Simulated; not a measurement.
## Errors in the atomisation enthalpy at 298 K

6 molecules with oxygen; the atomisation enthalpy at 298 K in kJ/mol, computed less measured. Shapes, held fixed at every level: PBE0-D4/def2-TZVP. Flexible molecules stand in one conformer, not always the lowest. Thermal terms are harmonic and unscaled (PBE0-D4/def2-TZVP); the spin-orbit lowering of the free atoms is taken from their spectra. Programs: an electronic-structure code. Measured values: Active Thermochemical Tables, CRC Handbook of Chemistry and Physics, NIST-JANAF tables.

Levels: A = B2PLYP/def2-TZVPP; B = MP2/def2-TZVPP; C = CCSD(T)/CBS estimate.

| molecule | from tabulated heats | A | B | C |
| --- | --- | --- | --- | --- |
| SOF2 (thionyl fluoride) | 1229 | +11 | +73 | +41 |
| C2H4O (oxirane) | 2608 | -29 | -18 | -6 |
| C2H6O (dimethyl ether) | 3175 | -32 | -47 | -2 |
| C4H8O (isobutyraldehyde) | 5076 | -54 | -50 | -13 |
| C4H10O2 (SMILES COC(C)OC) | 5936 | -74 | -69 | -10 |
| C5H10O (cyclopentanol) | 6256 | -82 | -61 | -13 |

(1) Sum up the errors.

Answers

(1) 
| level | kind | mean error | mean absolute error | worst case |
| --- | --- | --- | --- | --- |
| B2PLYP/def2-TZVPP | double hybrid | -43.3 | 47.0 | C5H10O |
| MP2/def2-TZVPP | perturbation theory | -28.7 | 53.0 | SOF2 |
| CCSD(T)/CBS estimate | coupled cluster or CI | -0.5 | 14.2 | SOF2 |

On this set CCSD(T)/CBS estimate has the smallest mean absolute error and MP2/def2-TZVPP the largest. Without SOF2 the largest would be that of B2PLYP/def2-TZVPP. B2PLYP/def2-TZVPP is too low in 5 of 6; MP2/def2-TZVPP is too low in 5 of 6; CCSD(T)/CBS estimate is too low in 5 of 6. The tabulated value of SOF2 is in doubt (older tables, estimates, or at odds with other calculations) and kept here. Over the 5 molecules whose values aren't doubted the mean absolute errors are A 54.2; B 49.0; C 8.8. For B2PLYP/def2-TZVPP the error grows with the size of the molecule. Correlated wave functions converge slowly with the basis. The CBS estimate extrapolates MP2 from def2-TZVPP and def2-QZVPP and adds CCSD(T) − MP2 in the triple-zeta set, cores frozen. The set is small.

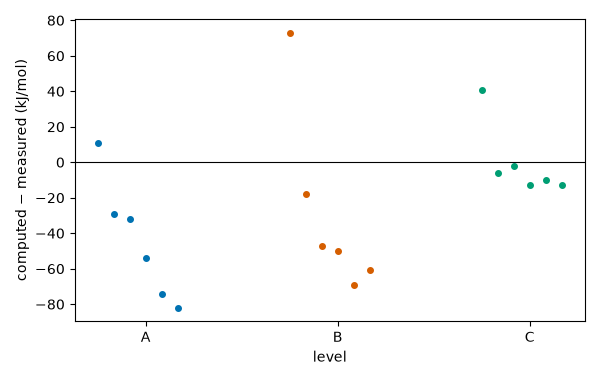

Errors of each level, one point a molecule.

Timing: 18 of the runs behind this (inputs of 4 to 16 atoms) took 1.6 s to 5.2 min of wall time each (median 10 s), on 2 to 4 threads of various AMD EPYC, Arm Neoverse and Intel Xeon processors (where recorded), plus one NVIDIA H100 GPU for 6 of the runs. Among them: CCSD(T)/def2-TZVPP single point (6 runs), 5.5 s to 1.7 min each on 2 to 4 threads, plus one NVIDIA H100 GPU for 2 of the runs; PBE0-D4/def2-TZVP vibrational analysis (6 runs), 13 s to 5.2 min each on 2 to 4 threads, plus one NVIDIA H100 GPU for 2 of the runs. The times give a sense of scale, and aren't a controlled comparison. Some hosts and some GPUs were shared with other jobs. The program was a development build.
